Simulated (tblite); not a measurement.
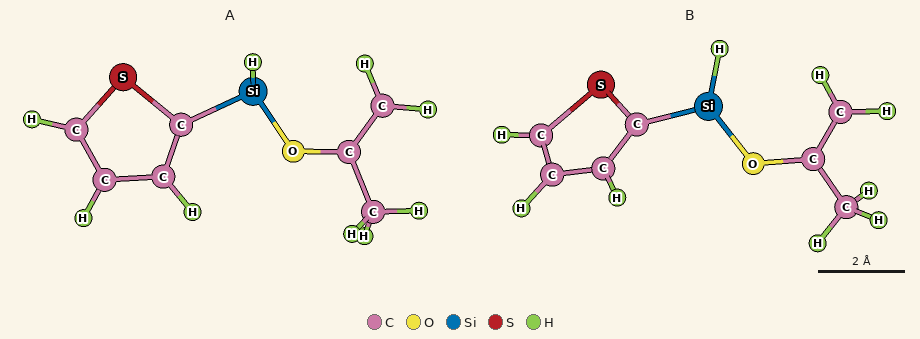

Two geometries of C7H9OSSi (charge −1), drawn at one scale. One is the start of a relaxation, the other its converged end. A ball-and-stick model, seen at a tilt.

Level of theory: GFN2-xTB geometry optimisation, gas phase in tblite 0.8.0. 

### Which of the two is the end point?

Structure A is the relaxed one. The atom that moves furthest after the best rigid fit is an H atom (1.94 Å). Largest moves by element: H 1.94 Å, S 1.56 Å, C 0.94 Å, Si 0.61 Å, O 0.57 Å. Among the contacts that change: C–O 1.412 → 1.311 Å, C–S 1.841 → 1.741 Å, C–C 1.352 → 1.406 Å, C–H 1.131 → 1.088 Å. Bond angles that change, for instance: O–Si–H 122.0° → 101.1°, O–Si–C 116.4° → 99.3°, C–Si–H 119.9° → 103.0°. Among other motions, torsion angles change about C–C by about 60°, C–O by about 35°. The energy falls by 42.8 kcal/mol in 171 geometry steps.

Cost: the GFN2-xTB geometry optimisation behind this (19 atoms in its input) needed 2 s (wall time) on one thread of AMD EPYC 7R43, with a peak memory of 0.18 GiB. The host was shared with other jobs, which can slow a run.
